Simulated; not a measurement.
**Y7C: from a guess to a relaxed structure**

Where does this trial cell of Y7C go when cell and atoms are let free?

Program: an electronic-structure code. Level of theory: DFT PBE, scalar-relativistic, plane waves, PAW. These are calculated values, not measurements.

1 further run of the same task is left out (it didn't finish). Runs told in other sessions of the task aren't counted.

### Step 1. The system as given

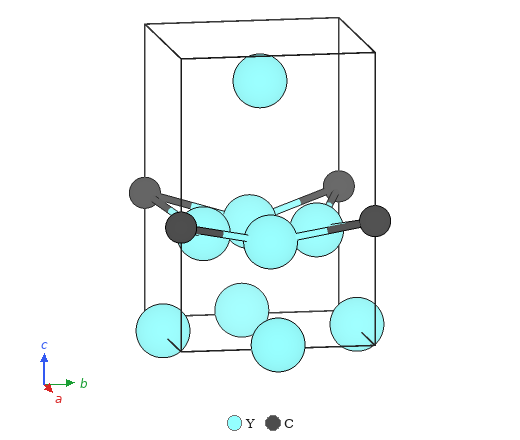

The starting structure, seen slightly off an axis (yttrium light teal, carbon dark grey). Atoms on the faces are drawn again on the opposite ones.

Coordinates:

```
Y C
1.0
     5.13838    0.00000    0.00000
     0.00000    5.13838    0.00000
     0.00000    0.00000    7.75610
Y C
7 1
Direct
  0.20810 0.50000 0.33937
  0.79190 0.50000 0.33937
  0.50000 0.20810 0.33937
  0.50000 0.79190 0.33937
  0.50000 0.00000 0.01249
  0.00000 0.50000 0.01249
  0.50000 0.50000 0.85464
  0.00000 0.00000 0.42415
```

A structure generator made this guess: random cell by space group and Wyckoff sites (P4mm, No. 99). Lengths come from tabulated atomic sizes and are only a guess.

### Step 2. The guess as it stands, on a coarse mesh

Contents of input.yaml:

```yaml
crystal:
  lattice:
    - [5.13837654, 0.0, 0.0]
    - [0.0, 5.13837654, 0.0]
    - [0.0, 0.0, 7.7561025]
  atoms:
    - { symbol: "Y", position: [0.20809673, 0.5, 0.33936795] }
    - { symbol: "Y", position: [0.79190327, 0.5, 0.33936795] }
    - { symbol: "Y", position: [0.5, 0.20809673, 0.33936795] }
    - { symbol: "Y", position: [0.5, 0.79190327, 0.33936795] }
    - { symbol: "Y", position: [0.5, 0.0, 0.01249124] }
    - { symbol: "Y", position: [0.0, 0.5, 0.01249124] }
    - { symbol: "Y", position: [0.5, 0.5, 0.85463989] }
    - { symbol: C, position: [0.0, 0.0, 0.42414558] }
basis:
  ecutwfc: 420
kpoints:
  mp_grid: { grid: [4, 4, 2] }
hamiltonian:
  xc: pbe
scf:
  occupations: { method: gaussian, width: 0.1 }
  lower_state_search: "off"
output:
  forces: true
  stress: true
  eigenvalues: true
```

Started as:

```console
$ dft run input.yaml --threads 1 --pin off --max-ram 2560MiB --backend cpu --events-out ev --progress --plain --runs-dir out
```

Log, cut to the lines that bear on the results:

```text
[...]
SCF converged after 9 iterations
Free energy (F): -27162.592027 eV
[...]
E sigma→0 (E₀):  -27162.577377 eV
Entropy (-TS):   -0.029299 eV (-3.662 meV/atom)
Fermi energy:    10.342208 eV
[...]
--- Forces (eV/Å), atoms counted from 1 ---
  atom   1  Y     -2.86787006     0.00000000     1.61828881
  atom   2  Y      2.86787006     0.00000000     1.61828881
  atom   3  Y      0.00000000    -2.86787006     1.61828881
  atom   4  Y      0.00000000     2.86787006     1.61828881
  atom   5  Y      0.00000000     0.00000000    -1.76175795
  atom   6  Y      0.00000000     0.00000000    -1.76175795
  atom   7  Y     -0.00000000     0.00000000    -1.63251952
  atom   8  C     -0.00000000     0.00000000    -1.31716725
[...]
--- Stress (GPa, compression-positive) ---
       52.774234       0.000000      -0.000000
        0.000000      52.774234       0.000000
       -0.000000       0.000000       6.507319
  P = ⅓ Tr σ = 37.3519 GPa (373.519 kbar)
--- Band table (eV; the first three rows and the last of 12) ---
[...]
```

Wall time 6.8 s (1 thread of Intel Xeon Platinum 8375C at 2.90GHz (Ice Lake), shared host); peak memory 0.45 GiB.

From the probe: pressure 37.4 GPa, largest force 3.29 eV/Å, gap on this mesh none (metal). A cheap, loose relaxation comes first.

### Step 3. Spin check on a coarse mesh

input.yaml, as its differences from that of step 2:

```diff
@@ -13,3 +13,3 @@
     - { symbol: "Y", position: [0.5, 0.5, 0.85463989] }
-    - { symbol: C, position: [0.0, 0.0, 0.42414558] }
+    - { symbol: C, position: [0.0, 0.0, 0.42414558], spin: 1.0 }
 basis:
@@ -27 +27,4 @@
   eigenvalues: true
+  populations: true
+magnetization:
+  spin_polarized: true
```

Started as:

```console
$ dft run input.yaml --threads 1 --pin off --max-ram 2560MiB --backend cpu --events-out ev --progress --plain --runs-dir out
```

Log, cut to the lines that bear on the results:

```text
[...]
SCF converged after 19 iterations
Magnetization: -0.0000 μB (40.5000 up, 40.5000 down)
Absolute magnetization: 0.0001 μB (∫|ρ↑−ρ↓|, with the PAW one-centre terms)
Spin contamination: 0.0000 ħ² per cell (⟨S²⟩ above its minimum at these occupations)
[...]
Free energy (F): -27162.592027 eV
[...]
E sigma→0 (E₀):  -27162.577377 eV
Entropy (-TS):   -0.029300 eV (-3.662 meV/atom)
Fermi energy:    10.342207 eV
[...]
--- Forces (eV/Å), atoms counted from 1 ---
  atom   1  Y     -2.86778862     0.00000000     1.61828962
  atom   2  Y      2.86778862     0.00000000     1.61828962
  atom   3  Y      0.00000000    -2.86778862     1.61828962
  atom   4  Y      0.00000000     2.86778862     1.61828962
  atom   5  Y     -0.00000000     0.00000000    -1.76172322
  atom   6  Y      0.00000000     0.00000000    -1.76172322
  atom   7  Y      0.00000000     0.00000000    -1.63254896
  atom   8  C     -0.00000000     0.00000000    -1.31717435
[...]
--- Stress (GPa, compression-positive) ---
       52.774252       0.000000       0.000000
        0.000000      52.774252       0.000000
        0.000000       0.000000       6.507257
  P = ⅓ Tr σ = 37.3519 GPa (373.519 kbar)
--- Band table (eV; the first three rows and the last of 24) ---
[...]
--- Löwdin populations: 8 sites ---
  site symbol       q [e]    m [muB]
     0      Y     10.9453    -0.0000
     1      Y     10.9453    -0.0000
     2      Y     10.9453    -0.0000
     3      Y     10.9453    -0.0000
     4      Y     10.7560    -0.0000
     5      Y     10.7560    -0.0000
     6      Y     10.9584    -0.0000
     7      C      4.4474     0.0000
  spilling = 0.003714 (of n_electrons = 81.000000)
```

Run time: 26 s. Hardware: 1 thread of Intel Xeon Platinum 8375C at 2.90GHz (Ice Lake), shared host; peak memory 0.57 GiB.

By site:

```
atom  Löwdin electrons
  Y1             10.95
  Y2             10.95
  Y3             10.95
  Y4             10.95
  Y5             10.76
  Y6             10.76
  Y7             10.96
  C8              4.45
```

The Löwdin counts miss 0.30 of the 81 electrons, which the atomic orbitals do not span, so they are no charges.

The same cell is solved with trial moments on C. The largest site moment that stays is 0.00 μB and the cell's total 0.00 μB. The workflow keeps spin only above 0.25 μB on a site, so the next run goes without spin.

### Step 4. Rough relaxation on the coarse mesh

input.yaml, as its differences from that of step 3:

```diff
@@ -13,3 +13,3 @@
     - { symbol: "Y", position: [0.5, 0.5, 0.85463989] }
-    - { symbol: C, position: [0.0, 0.0, 0.42414558], spin: 1.0 }
+    - { symbol: C, position: [0.0, 0.0, 0.42414558] }
 basis:
@@ -27,4 +27,6 @@
   eigenvalues: true
-  populations: true
-magnetization:
-  spin_polarized: true
+relax:
+  adjacent_minimum: "off"
+  f_tol: 0.04
+  max_steps: 70
+  cell: { stress_tol: 0.4 }
```

Started as:

```console
$ dft run input.yaml --threads 1 --pin off --max-ram 2560MiB --backend cpu --events-out ev --progress --plain --runs-dir out
```

Log:

```text
Warning: RAYON_NUM_THREADS=1 ignored (pool sized by the plan → 1); use --threads N
Engine: dft, x86_64-unknown-linux-gnu
Pseudopotentials: kind: paw
Pseudopotential: Y, paw, valence charge 11, recommended cutoff 420 eV (normal), Y.paw
Pseudopotential: C, paw, valence charge 4, recommended cutoff 420 eV (normal), C.paw
Functional definition: PBE
  parameter kappa = 0.804
  parameter beta = 0.06672455060314922
  exchange = pbe_x(kappa = kappa, mu = beta*pi^2/3)
  correlation = pbe_c(beta = beta)
Crystal: 8 atoms, lattice volume = 204.784 Å³
Basis set: ecut = 420 eV, 4025 PW (Γ), exchange–correlation on 72×72×108 points (8 copies of the dense FFT grid, shifted against one another)
Bands: 49, of which v1, the nominal top of the filled ones, is band 41 counted from 1 (40 counted from 0)
Symmetry: 8 space group operations
Space group: P4mm (ITA 99), of the structure as read, at distance tolerance 5.9e-5 Å
k-points: 12 of 32
Non-local potential: Y, projectors of the file, l = 0: 3, l = 1: 2, l = 2: 2, l = 3: 1
Non-local potential: C, projectors of the file, l = 0: 2, l = 1: 2, l = 2: 1
PAW form: soft (Blöchl's): semilocal exchange-correlation on the pseudo side does not see the compensation charge
PAW one-centre angular grid: Y, 590 points (default); XC on 64 Gauss nodes
PAW one-centre angular grid: C, 110 points (default); XC on 64 Gauss nodes
Initial density: superposition of atomic densities (neutral atoms: chi_scale 0, normalization atom), corrected by the library's trained network
Initial wavefunctions: pseudopotential atomic-orbital guess
Functional: x = pbe(κ = 0.804, μ = 0.2195149727645171), c = pbe(β = 0.06672455060314922)
SCF iter   1: F=—  HF=-27163.844639 eV  |F-HF|=—  |Δ(HF+E_count)|=         —  Δρ=3.31e-2  dr2=1.54e1  ethr=1.77e-3  ⟨swp⟩=7.1  Hψ=2532  notcnv=0
preconditioner: auto → LDOS  [metal: Δε(μ)=0.028 eV  Ē_g=3.503 eV  σ=0.100 eV  W_gap=0.16  n_scr=36 (ndim 8)  ℏωp=13.0 eV  f_vac=0.026  D(μ)=7.00/eV (n_scr^D=50)  β→1.0]
SCF iter   2: F=—  HF=-27162.830074 eV  |F-HF|=—  |Δ(HF+E_count)|=    1.01e0  Δρ=1.69e-2  dr2=2.40e0  ethr=1.77e-3  ⟨swp⟩=3.8  Hψ=1205  notcnv=0  defer=22
SCF iter   3: F=—  HF=-27162.600551 eV  |F-HF|=—  |Δ(HF+E_count)|=   2.30e-1  Δρ=3.58e-3  dr2=5.96e-2  ethr=1.77e-3  ⟨swp⟩=2.7  Hψ=926  notcnv=0  defer=24
SCF iter   4: F=—  HF=-27162.592115 eV  |F-HF|=—  |Δ(HF+E_count)|=   8.44e-3  Δρ=1.17e-3  dr2=5.09e-3  ethr=7.36e-5  ⟨swp⟩=2.1  Hψ=952  notcnv=0  defer=23
SCF iter   5: F=—  HF=-27162.592017 eV  |F-HF|=—  |Δ(HF+E_count)|=   9.81e-5  Δρ=4.13e-4  dr2=6.00e-4  ethr=6.28e-6  ⟨swp⟩=2.0  Hψ=928  notcnv=0  defer=23
SCF iter   6: F=—  HF=-27162.592038 eV  |F-HF|=—  |Δ(HF+E_count)|=   2.12e-5  Δρ=1.45e-4  dr2=5.78e-5  ethr=7.41e-7  ⟨swp⟩=2.7  Hψ=977  notcnv=0  defer=23
SCF iter   7: F=—  HF=-27162.592025 eV  |F-HF|=—  |Δ(HF+E_count)|=   1.27e-5  Δρ=4.50e-5  dr2=4.90e-6  ethr=7.13e-8  ⟨swp⟩=2.0  Hψ=848  notcnv=0  defer=23
SCF iter   8: F=—  HF=-27162.592026 eV  |F-HF|=—  |Δ(HF+E_count)|=   9.69e-7  Δρ=1.13e-5  dr2=2.87e-7  ethr=6.04e-9  ⟨swp⟩=2.2  Hψ=921  notcnv=0  defer=23
SCF iter   9: F=-27162.592027 eV  HF=-27162.592027 eV  |F-HF|=5.81e-9  |Δ(HF+E_count)|=   9.15e-8  Δρ=2.90e-6  dr2=2.20e-8  ethr=1.23e-10  ⟨swp⟩=12.8  Hψ=2645  notcnv=0
SCF 1 converged in 9 iterations: F = -27162.592027 eV  dr2 = 2.20e-8
relax step   1: F+E_penalty+E_count = -27162.59202651 eV  Δ(F+E_penalty+E_count) = +0.000e0 eV  max|allowed force component| = 2.868e0 eV/Å  Δτ_max = 0.0000 Å  P = +37.352 GPa  Ω = 204.784 Å³  (9 SCF iters, dr2 threshold 1.00e-7 eV, accepted)
[... from here on, the SCF cycles and remarks between the steps are left out ...]
relax step   2: F+E_penalty+E_count = -27168.38624661 eV  Δ(F+E_penalty+E_count) = -5.794e0 eV  max|allowed force component| = 1.265e0 eV/Å  Δτ_max = 0.0506 Å  P = +20.652 GPa  Ω = 226.453 Å³  energy of the carried Pulay correction = -3.920e-3 eV  (8 SCF iters, dr2 threshold 8.00e-7 eV, accepted)
relax step   3: F+E_penalty+E_count = -27171.93135835 eV  Δ(F+E_penalty+E_count) = -3.545e0 eV  max|allowed force component| = 8.110e-1 eV/Å  Δτ_max = 0.1176 Å  P = +10.626 GPa  Ω = 245.850 Å³  energy of the carried Pulay correction = -7.111e-3 eV  (9 SCF iters, dr2 threshold 8.00e-7 eV, accepted)
relax step   4: F+E_penalty+E_count = -27174.11431828 eV  Δ(F+E_penalty+E_count) = -2.183e0 eV  max|allowed force component| = 7.697e-1 eV/Å  Δτ_max = 0.1056 Å  P = +4.977 GPa  Ω = 259.682 Å³  energy of the carried Pulay correction = -9.226e-3 eV  (8 SCF iters, dr2 threshold 8.00e-7 eV, accepted)
relax step   5: F+E_penalty+E_count = -27175.71365271 eV  Δ(F+E_penalty+E_count) = -1.599e0 eV  max|allowed force component| = 8.826e-1 eV/Å  Δτ_max = 0.1411 Å  P = +2.375 GPa  Ω = 264.144 Å³  energy of the carried Pulay correction = -9.882e-3 eV  (8 SCF iters, dr2 threshold 8.00e-7 eV, accepted)
relax step   6: F+E_penalty+E_count = -27176.93215250 eV  Δ(F+E_penalty+E_count) = -1.218e0 eV  max|allowed force component| = 8.093e-1 eV/Å  Δτ_max = 0.1349 Å  P = +1.382 GPa  Ω = 262.607 Å³  energy of the carried Pulay correction = -9.658e-3 eV  (7 SCF iters, dr2 threshold 8.00e-7 eV, accepted)
relax step   7: F+E_penalty+E_count = -27177.78055177 eV  Δ(F+E_penalty+E_count) = -8.484e-1 eV  max|allowed force component| = 5.966e-1 eV/Å  Δτ_max = 0.1329 Å  P = +1.289 GPa  Ω = 258.711 Å³  energy of the carried Pulay correction = -9.082e-3 eV  (7 SCF iters, dr2 threshold 8.00e-7 eV, accepted)
relax step   8: F+E_penalty+E_count = -27178.18025621 eV  Δ(F+E_penalty+E_count) = -3.997e-1 eV  max|allowed force component| = 1.375e-1 eV/Å  Δτ_max = 0.2000 Å  P = +0.592 GPa  Ω = 263.312 Å³  energy of the carried Pulay correction = -9.761e-3 eV  (7 SCF iters, dr2 threshold 8.00e-7 eV, accepted)
relax step   9: F+E_penalty+E_count = -27178.16758743 eV  Δ(F+E_penalty+E_count) = +1.267e-2 eV  max|allowed force component| = 5.239e-1 eV/Å  Δτ_max = 0.1865 Å  P = -0.488 GPa  Ω = 273.920 Å³  energy of the carried Pulay correction = -1.128e-2 eV  (8 SCF iters, dr2 threshold 8.00e-7 eV, rejected (line search))
relax step  10: F+E_penalty+E_count = -27178.22367279 eV  Δ(F+E_penalty+E_count) = -4.342e-2 eV  max|allowed force component| = 3.234e-2 eV/Å  Δτ_max = 0.0728 Å  P = +0.172 GPa  Ω = 267.725 Å³  energy of the carried Pulay correction = -1.040e-2 eV  (10 SCF iters, accepted)
relax step  11: F+E_penalty+E_count = -27178.22529153 eV  Δ(F+E_penalty+E_count) = -1.619e-3 eV  max|allowed force component| = 1.920e-2 eV/Å  Δτ_max = 0.0186 Å  P = -0.187 GPa  Ω = 270.325 Å³  energy of the carried Pulay correction = -1.077e-2 eV  (7 SCF iters, dr2 threshold 6.40e-7 eV, accepted)
relax step  12: F+E_penalty+E_count = -27178.54065633 eV  Δ(F+E_penalty+E_count) = -3.154e-1 eV  max|allowed force component| = 1.936e-2 eV/Å  Δτ_max = 0.0000 Å  P = +0.990 GPa  Ω = 270.325 Å³  stress off target by 1.59e0 GPa  SCF on the basis re-selected at this cell (its energy is not comparable with the rows above)  (8 SCF iters)
relax step  13: F+E_penalty+E_count = -27178.61209913 eV  Δ(F+E_penalty+E_count) = -7.144e-2 eV  max|allowed force component| = 9.454e-3 eV/Å  Δτ_max = 0.0191 Å  P = +0.482 GPa  Ω = 278.482 Å³  energy of the carried Pulay correction = -1.076e-3 eV  (8 SCF iters, dr2 threshold 8.00e-7 eV, accepted)
relax step  14: F+E_penalty+E_count = -27178.62872931 eV  Δ(F+E_penalty+E_count) = -1.663e-2 eV  max|allowed force component| = 4.666e-2 eV/Å  Δτ_max = 0.0069 Å  P = -0.078 GPa  Ω = 288.095 Å³  energy of the carried Pulay correction = -2.584e-3 eV  (8 SCF iters, dr2 threshold 8.00e-7 eV, accepted)
relax step  15: F+E_penalty+E_count = -27178.63007862 eV  Δ(F+E_penalty+E_count) = -1.349e-3 eV  max|allowed force component| = 9.243e-3 eV/Å  Δτ_max = 0.0101 Å  P = -0.010 GPa  Ω = 286.677 Å³  energy of the carried Pulay correction = -2.342e-3 eV  (7 SCF iters, dr2 threshold 1.36e-7 eV, accepted)
relax step  16: F+E_penalty+E_count = -27178.63275964 eV  Δ(F+E_penalty+E_count) = -2.681e-3 eV  max|allowed force component| = 9.069e-3 eV/Å  Δτ_max = 0.0000 Å  P = -0.008 GPa  Ω = 286.677 Å³  stress off target by 9.35e-3 GPa  SCF on the basis re-selected at this cell (its energy is not comparable with the rows above)  (5 SCF iters)
basis re-selected at this cell: Δ(F+E_penalty+E_count) = -2.681e-3 eV, ΔP = +0.002 GPa vs the last step (what re-selecting the basis moved, of the pressure what is left beyond the Pulay correction that the steps carried, after the strain that the cell walked since its last selection, with what the two solves' SCF thresholds leave and, on support functions, any second-order correction that the steps lacked; it is no measure of the basis error at this ecutwfc). The dense FFT grid was sized anew with the basis: this SCF ran on 48×48×45 points, the steps before it on 45×45×45, so part of this shift can come from that change (see relax.cell in the input reference). This SCF's stress stands 9.35e-3 GPa from its target on what of the cell is left free (relax.cell.stress_tol is 4.00e-1 GPa) and its largest allowed force component is 9.07e-3 eV/Å (relax.f_tol is 4.00e-2 eV/Å): within both
SCF converged after 5 iterations
Free energy (F): -27178.632760 eV
Harris-Foulkes:  -27178.632760 eV  (|F-HF|=3.04e-9)
Internal energy: -27178.528452 eV  (E = F + TS)
E sigma→0 (E₀):  -27178.580606 eV
Entropy (-TS):   -0.104308 eV (-13.038 meV/atom)
Fermi energy:    6.873616 eV
--- Per-component energies (eV) ---
  E_band       = -1035.139919
  E_kinetic    = 2213.876004
  E_local      = -5949.219826  (includes V_loc(G=0)·N_el)
  E_nonlocal   = 383.977315
  E_hartree    = 2068.761524
  E_xc         = -1253.563005
  E_vxc        = -1442.817119  (∫ρ·V_xc dr)
  E_paw        = -19876.026975  (= ΣΔE_a)
  E_vpaw       = -378.479931  (= ΣTr[D̂ρ^β])
  E_aug_tail   = 0.000023  (compensation charges beyond the density's cutoff)
  E_ewald      = -4766.333512
  E_smearing   = -0.104308  (= −TS)
  E_closure    = -0.000000  (closes the sum)
  Σ components = -27178.632760   (vs F -27178.632760, Δ=0.00e0)
--- Forces (eV/Å), atoms counted from 1 ---
  atom   1  Y      0.00906915    -0.00000000    -0.00022293
  atom   2  Y     -0.00906915     0.00000000    -0.00022293
  atom   3  Y      0.00000000     0.00906915    -0.00022293
  atom   4  Y     -0.00000000    -0.00906915    -0.00022293
  atom   5  Y     -0.00000000    -0.00000000     0.00016607
  atom   6  Y      0.00000000     0.00000000     0.00016607
  atom   7  Y     -0.00000000    -0.00000000     0.00417349
  atom   8  C      0.00000000     0.00000000    -0.00358927
  max |Σ_I F_I| component: 2.46e-5 eV/Å
--- Stress (GPa, compression-positive) ---
       -0.009348      -0.000000       0.000000
       -0.000000      -0.009348       0.000000
        0.000000       0.000000      -0.005770
  P = ⅓ Tr σ = -0.0082 GPa (-0.082 kbar)
--- Band table (eV; the first three rows and the last of 12) ---
  k-point 0: bands = ["-36.3847", "-36.3830", "-35.7564", "-35.5824", "-35.5454", "-35.4555", "-35.4555", "-16.7978", "-16.4837", "-16.4449", "-16.4399", "-16.4399", "-16.3908", "-16.3908", "-16.1061", "-15.9575", "-15.9575", "-15.9389", "-15.6680", "-15.5708", "-15.5708", "-15.4199", "-15.4199", "-15.3972", "-15.3705", "-15.1751", "-14.9275", "-14.9275", "-1.2657", "3.1165", "5.0315", "5.3693", "5.8773", "5.8773", "6.0533", "6.3512", "6.3512", "6.5742", "6.6278", "6.7937", "6.8508", "6.8508", "7.0905", "7.4279", "7.8072", "7.9002", "7.9249", "7.9249", "7.9449"]
[... 3 lines left out ...]
--- Relaxed structure (14 steps of the walk, 13 accepted, 2 SCFs on fresh bases) ---
  F+E_penalty+E_count = -27178.63275964 eV   max|allowed force component| = 9.069e-3 eV/Å   (the final SCF, on the basis selected at the relaxed cell)
  cell:  # Å, volume = 286.6771 Å³
    - [6.896797518668305, 3.357875657156334e-33, -5.0368134857345006e-34]
    - [2.0147253942938002e-33, 6.896797518668305, 0.0]
    - [-7.6027985424242715e-34, 0.0, 6.026955756268217]
  atoms:
    - { symbol: Y, position: [0.20002530780858085, 0.5000000000000001, 0.3951100711460686] }
    - { symbol: Y, position: [0.7999746921914193, 0.5000000000000001, 0.3951100711460686] }
    - { symbol: Y, position: [0.5000000000000001, 0.20002530780858085, 0.3951100711460686] }
    - { symbol: Y, position: [0.5000000000000001, 0.7999746921914193, 0.3951100711460686] }
    - { symbol: Y, position: [0.5000000000000001, 1.4506313186300363e-20, -0.10487682684252327] }
    - { symbol: Y, position: [9.231290209463867e-20, 0.5000000000000001, -0.10487682684252327] }
    - { symbol: Y, position: [0.5000000000000001, 0.5000000000000001, 0.8947852619622059] }
    - { symbol: C, position: [9.23129020946372e-20, 1.4506313186300366e-20, 0.3957678571385662] }
```

Run time: 2.4 min. Hardware: 1 thread of Intel Xeon Platinum 8375C at 2.90GHz (Ice Lake), shared host; peak memory 0.55 GiB.

Step by step:

| step | energy from step 1 (eV/cell) | largest force component (eV/Å) | pressure (GPa) | volume (Å³) |
| --- | --- | --- | --- | --- |
| 1 | 0.0000 | 2.8679 | 37.35 | 204.78 |
| 2 | -5.7942 | 1.2647 | 20.65 | 226.45 |
| 3 | -9.3393 | 0.8110 | 10.63 | 245.85 |
| 4 | -11.5223 | 0.7697 | 4.98 | 259.68 |
| 5 | -13.1216 | 0.8826 | 2.38 | 264.14 |
| 6 | -14.3401 | 0.8093 | 1.38 | 262.61 |
| 7 | -15.1885 | 0.5966 | 1.29 | 258.71 |
| 8 | -15.5882 | 0.1375 | 0.59 | 263.31 |
| 9 | -15.5756 | 0.5239 | -0.49 | 273.92 |
| 10 | -15.6316 | 0.0323 | 0.17 | 267.73 |
| 11 | -15.6333 | 0.0192 | -0.19 | 270.33 |
| 12 | -15.9486 | 0.0194 | 0.99 | 270.33 |
| 13 | -16.0201 | 0.0095 | 0.48 | 278.48 |
| 14 | -16.0367 | 0.0467 | -0.08 | 288.09 |
| 15 | -16.0381 | 0.0092 | -0.01 | 286.68 |
| 16 | -16.0407 | 0.0091 | -0.01 | 286.68 |

Step 1 is the start. Steps 12, 16 each repeat the geometry before them on a plane-wave basis chosen anew, so the energy can jump there without any move. Step 9 was tried and not accepted.

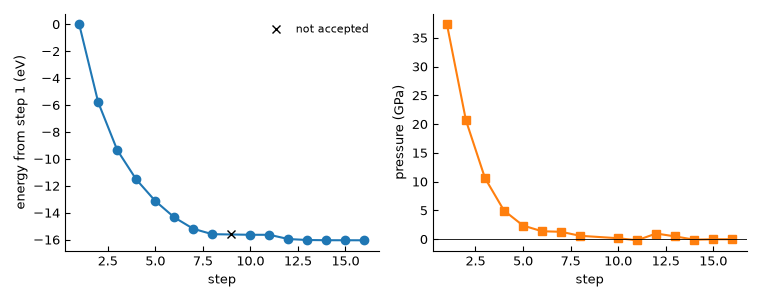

Energy and pressure along the relaxation.

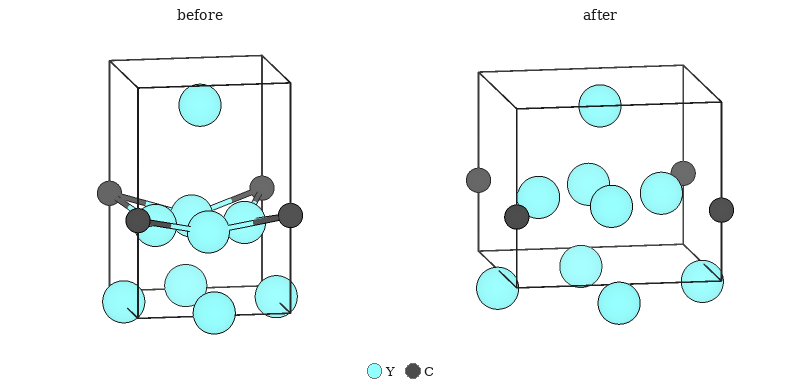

Before and after, at one scale.

|  | before | after | change |
| --- | --- | --- | --- |
| a (Å) | 5.138 | 6.897 | +34.2 % |
| b (Å) | 5.138 | 6.897 | +34.2 % |
| c (Å) | 7.756 | 6.027 | -22.3 % |
| volume (Å³/atom) | 25.60 | 35.83 | +40.0 % |
| shortest distance (Å) | 2.121 | 2.759 | +30.1 % |
| space group (0.01 Å) | P4mm | P4mm | same |

Forces and stress were held to the start's 8 operations: a distortion of lower symmetry was not tested.

(Part 1 of 2 ends here.)
